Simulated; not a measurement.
**C₂₈H₁₂CoN₄ (Co tetraethynylporphyrin) (doublet): density, localisation and related maps**

```xyz
45

C     3.3754    5.0862   -0.0067
C     2.6943    4.0664   -0.0045
C     1.9045    2.8774   -0.0019
C     2.5576    1.6331   -0.0007
C     3.9930    1.5089   -0.0003
C     4.2651    0.1687    0.0024
C     2.9917   -0.5054    0.0025
N     1.9390    0.3942    0.0007
C     2.8753   -1.9059    0.0038
C     4.0659   -2.6932    0.0091
C     5.0907   -3.3669    0.0147
C     1.6312   -2.5595    0.0006
C     1.5069   -3.9948   -0.0013
C     0.1665   -4.2667   -0.0042
C    -0.5076   -2.9934   -0.0025
N     0.3922   -1.9408   -0.0003
C    -1.9082   -2.8769   -0.0011
C    -2.6963   -4.0670   -0.0013
C    -3.3732   -5.0896   -0.0005
C    -2.5618   -1.6327    0.0023
C    -3.9971   -1.5085    0.0056
C    -4.2692   -0.1681    0.0076
C    -2.9959    0.5060    0.0046
N    -1.9432   -0.3938    0.0021
C    -2.8791    1.9065    0.0030
C    -4.0687    2.6954    0.0008
C    -5.0898    3.3746   -0.0029
C    -1.6347    2.5598    0.0015
C    -1.5105    3.9952    0.0009
C    -0.1701    4.2674   -0.0005
C     0.5040    2.9941   -0.0006
N    -0.3958    1.9414    0.0006
H     3.9760    5.9848   -0.0079
H     4.6847    2.3574   -0.0015
H     5.2329   -0.3428    0.0044
H     5.9942   -3.9600    0.0184
H     2.3550   -4.6869   -0.0004
H    -0.3453   -5.2345   -0.0069
H    -3.9699   -5.9908    0.0000
H    -4.6889   -2.3569    0.0059
H    -5.2371    0.3432    0.0107
H    -5.9896    3.9734   -0.0063
H    -2.3590    4.6868    0.0013
H     0.3408    5.2355   -0.0012
Co   -0.0020    0.0002    0.0007
```

Geometry: PBE-D4/def2-SVP.

Theory: UKS PBE0-D4/def2-SVP.

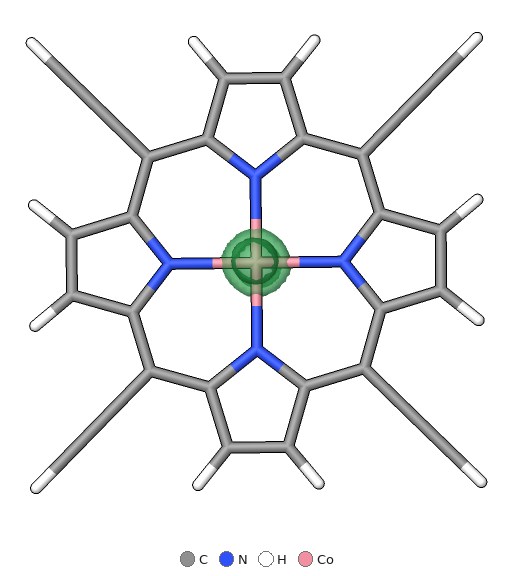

Figure 1. Isosurface of the spin density at +0.08 e/Å³ (green), seen across its widest extent.

Q: Where is the unpaired spin?

A: The unpaired spin (1 electron) lies mostly on Co45 (about 1.0), in electrons by Hirshfeld's partition.

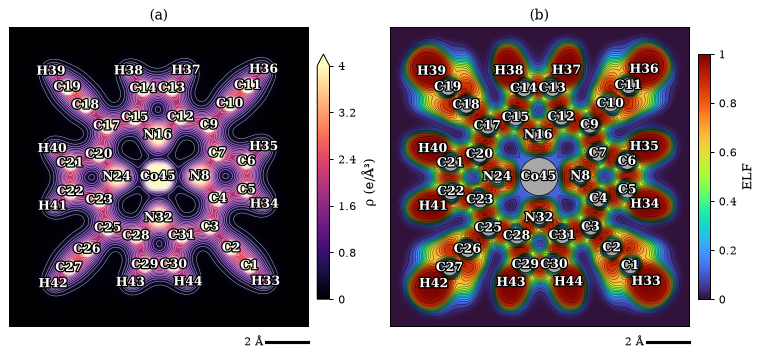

Figure 2. (a) total electron density; (b) ELF on the molecular plane. Grey discs cover the atomic cores in the ELF map.

Q: Interpret the plot.

A: The section cuts through C, N, H and Co sites.
C–C (1.23 Å): ρ at the midpoint is about 2.6 e/Å³; the ELF peaks at about 0.85 between the atoms; a multiple bond.
C–N (1.38 Å): ρ at the midpoint is about 2.2 e/Å³; the ELF peaks at about 0.90 between the atoms; a covalent bond.
Co–N (1.98 Å): ρ at the midpoint is about 0.58 e/Å³; the ELF peaks at about 0.95 in the valence shell of N, 0.7 Å from its nucleus, and is about 0.20 at the midpoint.
C–H (1.08 Å): the density is about 2 e/Å³ at the midpoint; the ELF climbs to about 1 towards the hydrogen, as it does in any bond to H (a covalent bond by its length).
C–C (1.37 Å): ρ is about 2.2 e/Å³ halfway; the ELF peaks at about 0.95 between the atoms; a covalent bond.

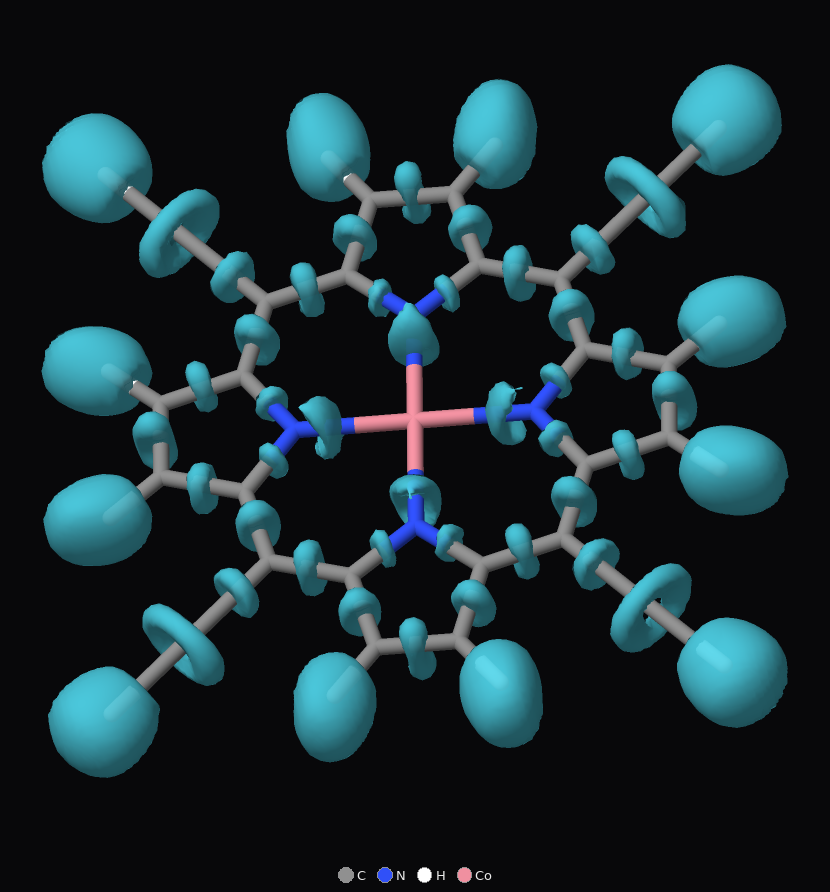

Figure 3. Isosurface of the electron localisation function at 0.85 (cyan), seen at a tilt. Core shells and regions of very low density are left out.

Q: Describe the localisation domains.

A: The surface consists of 28 regions between bonded C–C atoms (shared pairs), eight regions between bonded C–N atoms (shared pairs), twelve regions around hydrogen nuclei and four lobes of the valence shell of N pointing towards Co.

The PBE0-D4/def2-SVP single point behind this (45 atoms in its input) took 23 s of wall time on one NVIDIA H100 GPU, with 2 threads of AMD EPYC 7R13. Command: `dft run in.yaml --threads 2 --pin off --events-out ev --progress --plain --max-ram 32768MiB --backend cuda --devices 0, --max-vram 18GiB`. The host and GPU were shared with other jobs. The program was a development build.
